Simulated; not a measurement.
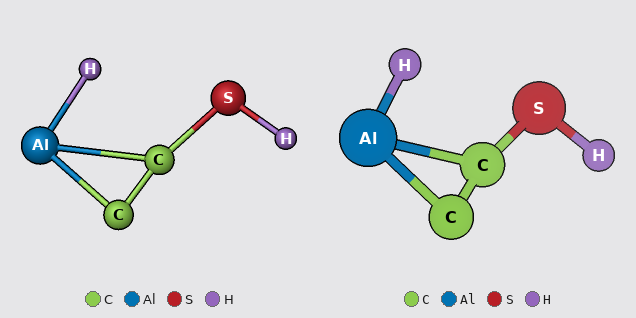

Simulated data, not a measurement (program: the program).

The same structure drawn twice, from different directions.

Charge −1, singlet.

What does the picture show?

It has 6 atoms: 2 carbon, 2 hydrogen, 1 aluminium and 1 sulfur (C₂H₂AlS⁻). This geometry has Cs symmetry. All atoms lie on one plane. Coordination, clear cases only: 1 C T-shaped; 1 S bent.

The run behind this (6 atoms in its input) took 30 s of wall time on 2 threads of Intel Xeon 6975P-C. The host was shared with other jobs. The program was a development build.
